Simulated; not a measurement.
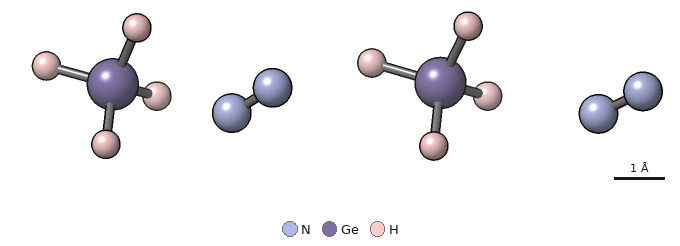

Two geometries of GeN$_{2}$H$_{4}$ (coarse preliminary run), drawn at one scale. One is the start of a relaxation, the other its converged end. A ball-and-stick model, seen at a tilt.

Theory: RKS PBE-D4/def2-SVP. Set-up: force threshold 0.03 eV/Å; at most 250 steps.

Question: Which geometry has the lower energy?

Answer: The right one is the relaxed one. The energy falls by 0.412 eV in 12 accepted moves (16 points after the start). Largest force component: 2 eV/Å at the start, 0.025 eV/Å at the end. The line search rejected the trial steps at points 3, 10, 11, 14 of the run. The forces were under the threshold at step 9, but the run went on from there. The atom that moves furthest after the best rigid fit is an N atom (0.66 Å). Largest moves by element: N 0.66 Å, H 0.33 Å, Ge 0.27 Å. Among the contacts that change: Ge–N 2.654 → 3.520 Å, Ge–H 1.481 → 1.547 Å, N–N 1.097 → 1.112 Å. Bond angles that change, for instance: H–Ge–H 107.2° → 109.2°.

Limits of the set-up: the start holds two separate molecules, 2.6 Å apart at their closest, whose relative position is a soft coordinate.

Time and hardware: the run behind this (7 atoms in its input) needed 10 s of wall time on 4 threads of Intel Xeon Platinum 8259CL. The command was `dft run in.yaml --threads 4 --pin off --events-out ev --progress --plain --max-ram 9574MiB`. The host was shared with other jobs. The program was a development build.
